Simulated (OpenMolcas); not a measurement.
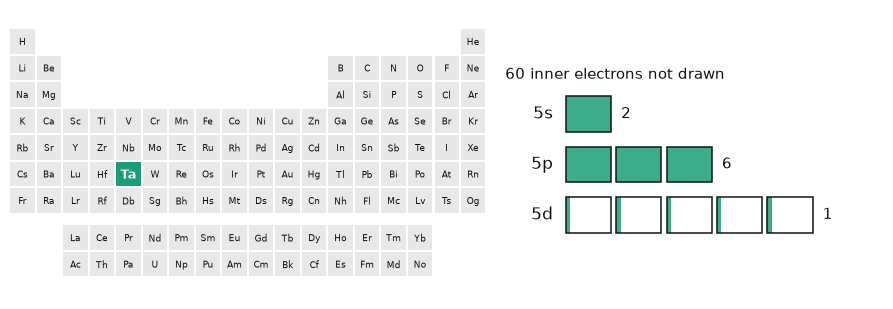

Figure 1. Left, the place of tantalum in the periodic table; right, the outer shells of the leading configuration of the lowest level: a box for each of the 2l + 1 orbitals, shaded by the share of the shell that is filled, with the electron count at the right.

# Run report: Ta⁴⁺ complex, multiconfigurational calculation

System: Ta⁴⁺ with 6 ligands (Cl; octahedron, 2.619 Å), embedded in Cs2NaYCl6 by model potentials and point charges, whose field is part of the energies.
Method: state-averaged CASSCF, active space 1 electron in the shell 5d, basis ANO-RCC-VTZP on the metal and ANO-RCC-VDZP on the ligands, DKH2 scalar Hamiltonian, spin-orbit coupling by RASSI with atomic mean-field integrals (OpenMolcas).

**Input file**
```
&GATEWAY
Basis set
Ta.ANO-RCC-VTZP.
Ta1 0.0 0.0 0.0 Angstrom
End of basis
Basis set
Cl.ANO-RCC-VDZP.
L1 2.619000 0.000000 0.000000 Angstrom
L2 0.000000 2.619000 0.000000 Angstrom
L3 0.000000 0.000000 2.619000 Angstrom
End of basis
Basis set
Na.EMB-AIMP.Al-Abdalla.7s4p.1s1p.ECP.Cs2NaYCl6.
PseudoCharge
* 3 symmetry-unique lattice sites within 7.6 angstrom
End of basis
Basis set
Cs.EMB-AIMP.Al-Abdalla.0s.0s.ECP.Cs2NaYCl6.
PseudoCharge
* 4 symmetry-unique lattice sites within 7.6 angstrom
End of basis
Basis set
Cl.EMB-AIMP.Al-Abdalla.0s.0s.ECP.Cs2NaYCl6.
PseudoCharge
* 12 symmetry-unique lattice sites within 7.6 angstrom
End of basis
Basis set
Y.EMB-AIMP.Al-Abdalla.0s.0s.ECP.Cs2NaYCl6.
PseudoCharge
* 6 symmetry-unique lattice sites within 7.6 angstrom
End of basis
Symmetry
XYZ
AngMom=0.0 0.0 0.0
AMFI
RICD
XField
1564 Angstrom 0
* Evjen-weighted lattice charges
&SEWARD
&RASSCF
FileOrb=start.orb
Symmetry=1
Spin=2
nActEl=1 0 0
Inactive=42 46
Ras2=5 0
CIRoot=5 5 1
SDav=5
CIMx=300
Iter=150 100
PrWF=0.3
OrbListing=Nothing
MaxOrb=0
LevShft=1.0
>>> COPY $Project.JobIph JOB001
&RASSI
NrOfJobIphs=1 5
1 2 3 4 5
IphNames
JOB001
EJob
SpinOrbit
DIPRint=1.0
SOCoupling=1000.0
Subsets=2
Property=9
'ANGMOM' 1 'ANGMOM' 2 'ANGMOM' 3 'MLTPL  1' 1 'MLTPL  1' 2 'MLTPL  1' 3
'AMFI' 1 'AMFI' 2 'AMFI' 3
SOProperty=3
'ANGMOM' 1 'ANGMOM' 2 'ANGMOM' 3
```

The file start.orb holds starting orbitals from an earlier step. A driver script formed the levels outside the program, from RASSI's spin-orbit matrix and the active-space energies, averaged over the components of each term or state.

Hardware: 1 thread of Arm Neoverse V1, 24 GiB of memory available, shared host.

Launched with:
```bash
OMP_NUM_THREADS=1 MOLCAS_MEM=2457 MOLCAS_PROJECT=a pymolcas a.inp > a.log  # once for each step of the input, in one work folder
```

**The program's output (extracts)**
```
--- SEWARD ---
Basis set label: TA.ANO-RCC...8S7P5D3F2G1H.

      Electronic valence basis set:
      ------------------
      Associated Effective Charge  73.000000 au
      Associated Actual Charge     73.000000 au
      Nuclear Model: Point charge

      Shell  nPrim  nBasis  Cartesian Spherical Contaminant
         s      24       8        X
         p      21       7        X
         d      15       5                 X
         f      11       3                 X
         g       4       2                 X
         h       2       1                 X
                  Relativistic Douglas-Kroll-Hess integrals:
                    - DKH order of Hamiltonian: 2
                    - DKH order of Properties : 0
                  Atomic mean-field integrals
--- RASSCF ---
Wave function specifications:
      -----------------------------

      Number of closed shell electrons         176
      Number of electrons in active shells       1
      Max number of holes in RAS1 space          0
      Max nr of electrons in RAS3 space          0
      Number of inactive orbitals               88
      Number of active orbitals                  5
      Number of secondary orbitals             143
      Spin quantum number                      0.5
      State symmetry                             1
Orbital specifications:
      -----------------------

      Symmetry species                           1   2
                                                ag  au
      Frozen orbitals                            0   0
      Inactive orbitals                         42  46
      Active orbitals                            5   0
      RAS1 orbitals                              0   0
      RAS2 orbitals                              5   0
      RAS3 orbitals                              0   0
      Secondary orbitals                        70  73
      Deleted orbitals                           0   0
      Number of basis functions                117 119
      Number of CSFs                             5
      Number of root(s) required                 5
      Iter CI   SX   CI       RASSCF       Energy    max ROT     max BLB   max BLB  Level Ln srch  Step   QN
          iter iter root      energy       change     param      element    value   shift minimum  type update
 Nr of preliminary CI iterations:   1
      Total energies have been shifted. Add               -18000.00 au
        1   1   15    0  -355.52246904    0.00E+00  -1.02E-01*  24  54 2  2.62E-01*  1.03   0.00    SX    NO
        2   1   16    0  -356.15189831   -6.29E-01* -8.52E-02   42  45 1  1.98E-01*  0.82   0.00    SX    NO
        3   1   15    0  -356.37525651   -2.23E-01* -5.47E-02   42  45 1  1.23E-01*  0.75   0.00    SX    NO
        4   1   15    0  -356.43568319   -6.04E-02*  2.54E-02   13  50 2 -6.39E-02*  0.80   0.00    SX    NO
        5   1   14    0  -356.45266458   -1.70E-02*  3.20E-02   11  48 2  5.01E-02*  0.80   1.29    QN   YES
        6   1   13    0  -356.46263115   -9.97E-03*  1.34E-02   11  48 2  1.08E-02*  0.81   1.20    QN   YES
        7   1   13    0  -356.46363829   -1.01E-03*  5.89E-03   20  57 1 -3.74E-03*  0.81   1.45    LS   YES
        8   1   13    0  -356.46374634   -1.08E-04* -3.09E-03   20  57 1 -3.63E-03*  0.81   1.03    QN   YES
        9   1   12    0  -356.46388086   -1.35E-04* -2.10E-03   20  57 1 -1.81E-03*  0.81   1.69    LS   YES
       10   1   11    0  -356.46390759   -2.67E-05* -7.36E-04   42  45 1  1.49E-03*  0.81   1.01    QN   YES
       11   1   10    0  -356.46391889   -1.13E-05* -5.57E-04   42  45 1  7.05E-04*  0.81   1.76    LS   YES
       12   1   10    0  -356.46392150   -2.61E-06* -1.81E-04   20  57 1 -3.94E-04*  0.81   1.01    QN   YES
       13   1    9    0  -356.46392311   -1.61E-06* -1.59E-04   33  44 1  2.40E-04*  0.81   1.88    LS   YES
       14   1    8    0  -356.46392357   -4.59E-07* -1.02E-04   11  58 2  1.99E-04*  0.81   1.01    QN   YES
       15   1    8    0  -356.46392386   -2.89E-07* -9.66E-05   42  45 1  8.86E-05   0.81   1.95    LS   YES
       16   1    9    0  -356.46392394   -8.93E-08* -4.20E-05   15  78 1 -9.15E-05   0.81   1.00    QN   YES
       17   1    8    0  -356.46392401   -6.12E-08* -4.28E-05   20  57 1  5.30E-05   0.81   2.02    LS   YES
       18   1    7    0  -356.46392403   -2.13E-08* -1.61E-05    8  79 2  6.17E-05   0.81   1.00    QN   YES
       19   1    6    0  -356.46392404   -1.00E-08*  1.72E-05   20  57 1  2.01E-05   0.81   2.50    QN   YES
       20   1    5    0  -356.46392404   -4.28E-09  -2.87E-06    7  78 2 -6.85E-06   0.81   1.07    QN   YES
      Convergence after 20 iterations
       21   1    5    0  -356.46392404   -2.51E-10  -2.87E-06    9  80 2 -2.93E-06   0.81   1.07    QN   YES
      Natural orbitals and occupation numbers for root  1
      sym 1:   0.000000   1.000000   0.000000  -0.000000   0.000000
      Natural orbitals and occupation numbers for root  2
      sym 1:   1.000000   0.000000   0.000000  -0.000000   0.000000
      Natural orbitals and occupation numbers for root  3
      sym 1:   0.000000  -0.000000  -0.000000   1.000000  -0.000000
::    RASSCF root number  1 Total energy: -18356.49911574
::    RASSCF root number  2 Total energy: -18356.49911574
::    RASSCF root number  3 Total energy: -18356.49911574
::    RASSCF root number  4 Total energy: -18356.41113650
::    RASSCF root number  5 Total energy: -18356.41113650
--- RASSI ---
SPIN-FREE ENERGIES:
  (Shifted by EMIN (a.u.) =     -18356.4991157355)

 SF State       Relative EMIN(au)   Rel lowest level(eV)    D:o, cm**(-1)

     1             0.0000000000        0.0000000000              0.0000
     2             0.0000000000        0.0000000000              0.0000
     3             0.0000000000        0.0000000000              0.0000
     4             0.0879792334        2.3940369020          19309.2098
     5             0.0879792334        2.3940369020          19309.2098
     Dipole printing threshold changed to   1.00000000E+00
Eigenvalues of complex Hamiltonian:
   -----------------------------------
  (Shifted by EMIN (a.u.) =     -18356.4991157355)

 SO State       Relative EMIN(au)   Rel lowest level(eV)    D:o, cm**(-1)

     1            -0.0065006868        0.0000000000              0.0000
     2            -0.0065006868        0.0000000003              0.0000
     3            -0.0065006868        0.0000000000              0.0000
     4            -0.0065006868        0.0000000003              0.0000
     5             0.0099065674        0.4464641309           3600.9761
     6             0.0099065674        0.4464641309           3600.9761
     7             0.0895266365        2.6130365845          21075.5614
     8             0.0895266365        2.6130365845          21075.5614
     9             0.0895266365        2.6130365841          21075.5614
    10             0.0895266365        2.6130365841          21075.5614
Weights of the five most important spin-orbit-free states for each spin-orbit state.

 SO State  Total energy (au)           Spin-free states, spin, and weights
 -------------------------------------------------------------------------------------------------------
    1        -0.006501       3 0.5  0.5710    1 0.5  0.3601    2 0.5  0.0528    5 0.5  0.0123    4 0.5  0.0038
    2        -0.006501       2 0.5  0.6070    1 0.5  0.2850    3 0.5  0.0919    4 0.5  0.0125    5 0.5  0.0036
    3        -0.006501       3 0.5  0.5621    1 0.5  0.3726    2 0.5  0.0491    5 0.5  0.0126    4 0.5  0.0036
    4        -0.006501       2 0.5  0.6029    1 0.5  0.2942    3 0.5  0.0868    4 0.5  0.0123    5 0.5  0.0038
    5         0.009907       2 0.5  0.3333    3 0.5  0.3333    1 0.5  0.3333    5 0.5  0.0000    4 0.5  0.0000
    6         0.009907       2 0.5  0.3333    3 0.5  0.3333    1 0.5  0.3333    5 0.5  0.0000    4 0.5  0.0000
    7         0.089527       5 0.5  0.8146    4 0.5  0.1693    3 0.5  0.0087    1 0.5  0.0067    2 0.5  0.0006
    8         0.089527       5 0.5  0.8146    4 0.5  0.1693    3 0.5  0.0087    1 0.5  0.0067    2 0.5  0.0006
    9         0.089527       4 0.5  0.8146    5 0.5  0.1693    2 0.5  0.0101    1 0.5  0.0040    3 0.5  0.0020
   10         0.089527       4 0.5  0.8146    5 0.5  0.1693    2 0.5  0.0101    1 0.5  0.0040    3 0.5  0.0020
 -------------------------------------------------------------------------------------------------------
```

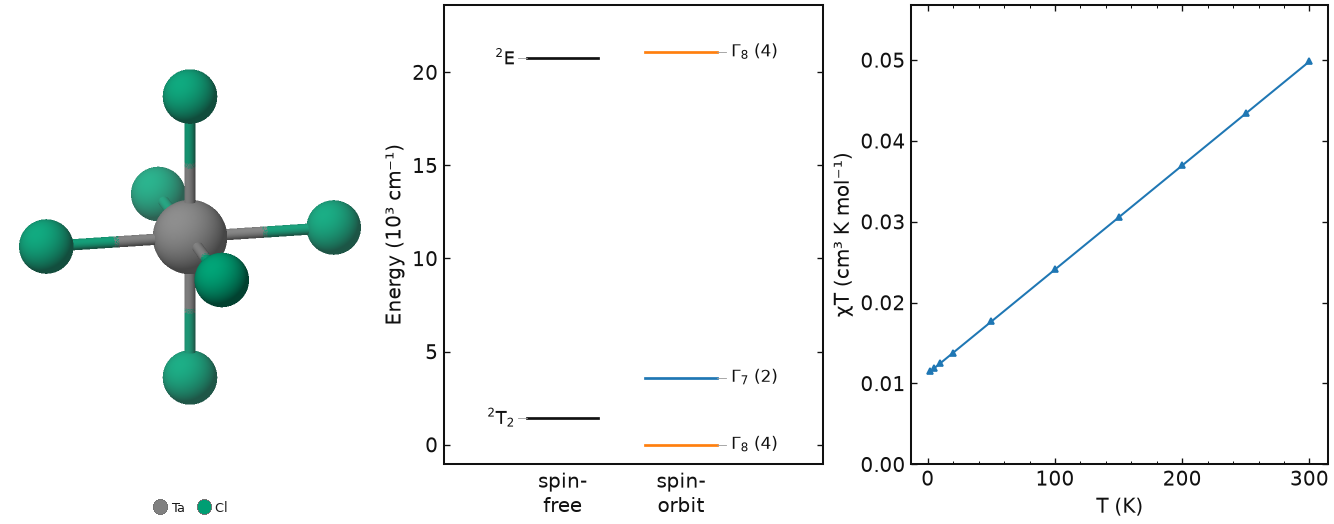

Figure 2. Ta⁴⁺ (5d) as a dopant in Cs₂NaYCl₆, a cluster with its 6 nearest Cl⁻ at 2.619 Å (octahedron) embedded in model potentials and point charges; the geometry was set, not optimised, and its levels and susceptibility. Labels give the representation in O, Td, D4 or D3 as the site allows (double group for half-integer spin) where it could be assigned and, in brackets, the degeneracy; spin-free states, where drawn, share the zero of the spin-orbit levels. Powder susceptibility by Van Vleck's formula. The ground level is Γ₈, 4-fold degenerate, 100 % from states of spin multiplicity 2. The next level lies at 3,600 cm⁻¹ (Γ₇). The lowest spin-free state is ²T₂; of the same spin there follows at 19,300 cm⁻¹ (²E) above it. A ligand-field fit to the spin-free states gives |10Dq| = 19,300 cm⁻¹. χT is 0.0115 cm³ K mol⁻¹ at 2 K and 0.0498 at 300 K, an effective moment of 0.63 μB. The active orbitals hold 76 to 91 % metal character (Löwdin), and the Mulliken charge of the metal is +1.22.

**Summary**

```tsv
quantity	value
outcome	converged
energy of the lowest spin-free term	−18356.49912 hartree
energy of the lowest spin-orbit level	−18356.50562 hartree
largest spread among components of a term	0.0 cm⁻¹
wall time	71 s
peak memory	0.65 GiB
```

**Notes**

To bear in mind: covalent bonds, ligand orbitals missing from the active space; the geometry is set by hand, with no relaxation.
